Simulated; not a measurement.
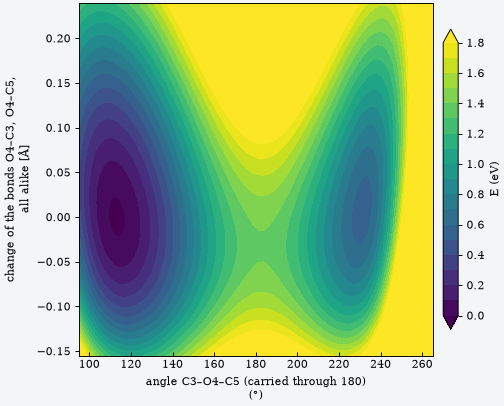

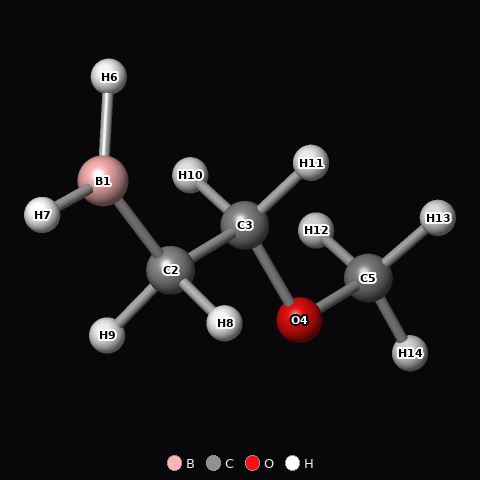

Energy landscape of C₃H₉BO, SMILES BCCOC. First axis: angle C3–O4–C5 (carried through 180). Second axis: change of the bonds O4–C3, O4–C5, all alike. Nothing is relaxed (all other coordinates rigid). Grid: 13 × 13 points. Points are written as (first, second). Energies: eV, counted from the lowest grid point. Computed with RKS PBE-D4/def2-SVP.

In the figure: filled contours, one colour for all values above the top of the scale. Between grid points the surface is interpolated. The second picture is the structure at the lowest point.

Where are the wells?

Answer. The lowest grid point is at (109.2°, 0.009 Å). There is a further well near (236.7°, 0.009 Å) (0.62 eV above the lowest at that grid point). The highest grid point, (265.0°, −0.155 Å), lies 12.97 eV above the lowest. On the interpolated surface the easiest way out of the lowest well to the well at about (231°, 0.01 Å) passes a barrier of about 1.4 eV. Round the minimum the valley is somewhat tilted: raising the first coordinate shifts the best value of the second coordinate downwards (coupling k₁₂/√(k₁₁k₂₂) about 0.2).

The values on the grid:

```tsv
second ↓, first →	95.0	109.2	123.3	137.5	151.7	165.8	180.0	194.2	208.3	222.5	236.7	250.8	265.0
0.240	1.27	1.18	1.39	1.81	2.32	2.82	3.10	2.99	2.56	2.03	1.65	1.84	4.15
0.207	1.05	0.92	1.13	1.54	2.05	2.53	2.79	2.69	2.28	1.77	1.41	1.69	4.29
0.174	0.84	0.69	0.88	1.29	1.79	2.25	2.49	2.40	2.01	1.51	1.18	1.57	4.49
0.141	0.67	0.47	0.65	1.05	1.54	1.99	2.22	2.13	1.75	1.28	0.99	1.50	4.76
0.108	0.53	0.29	0.45	0.84	1.32	1.75	1.97	1.88	1.52	1.07	0.82	1.47	5.11
0.075	0.44	0.14	0.28	0.66	1.13	1.54	1.75	1.66	1.32	0.89	0.70	1.51	5.55
0.042	0.40	0.04	0.16	0.52	0.98	1.37	1.57	1.49	1.16	0.76	0.63	1.61	6.09
0.009	0.42	0.00	0.09	0.43	0.87	1.26	1.45	1.36	1.05	0.68	0.62	1.80	6.77
−0.023	0.53	0.03	0.08	0.41	0.84	1.21	1.39	1.31	1.01	0.67	0.69	2.09	7.56
−0.056	0.73	0.14	0.16	0.46	0.87	1.23	1.40	1.33	1.04	0.74	0.86	2.50	8.55
−0.089	1.05	0.36	0.33	0.61	1.01	1.35	1.52	1.44	1.18	0.92	1.14	3.05	9.76
−0.122	1.52	0.71	0.63	0.89	1.26	1.59	1.75	1.68	1.43	1.23	1.57	3.77	11.21
−0.155	2.16	1.22	1.08	1.31	1.66	1.98	2.13	2.06	1.84	1.69	2.17	4.69	12.97
```

The input of one point:

```yaml
crystal:
  periodic: [false, false, false]
  atoms:
    - { symbol: B, position_ang: [-0.96011, 2.049231, 1.162722] }
    - { symbol: C, position_ang: [-0.995281, 0.788798, 0.248986] }
    - { symbol: C, position_ang: [0.283406, -0.013351, 0.076963] }
    - { symbol: O, position_ang: [0.034251, -1.121098, -0.77923] }
    - { symbol: C, position_ang: [1.226739, -1.864104, -0.937227] }
    - { symbol: H, position_ang: [0.050134, 2.399962, 1.751698] }
    - { symbol: H, position_ang: [-1.970948, 2.714057, 1.306039] }
    - { symbol: H, position_ang: [-1.813426, 0.12774, 0.628908] }
    - { symbol: H, position_ang: [-1.392455, 1.098899, -0.7486] }
    - { symbol: H, position_ang: [1.093877, 0.635791, -0.345353] }
    - { symbol: H, position_ang: [0.658165, -0.362777, 1.073949] }
    - { symbol: H, position_ang: [2.047689, -1.257075, -1.394952] }
    - { symbol: H, position_ang: [1.60995, -2.263771, 0.035074] }
    - { symbol: H, position_ang: [1.00901, -2.71978, -1.60627] }
basis:
  gaussian: { orbitals: def2-SVP }
hamiltonian:
  xc: pbe
  dispersion: d4
output:
  forces: true
```

The whole map (169 points run) took 15 min on 1 thread of Arm Neoverse V1, with other jobs on the host.
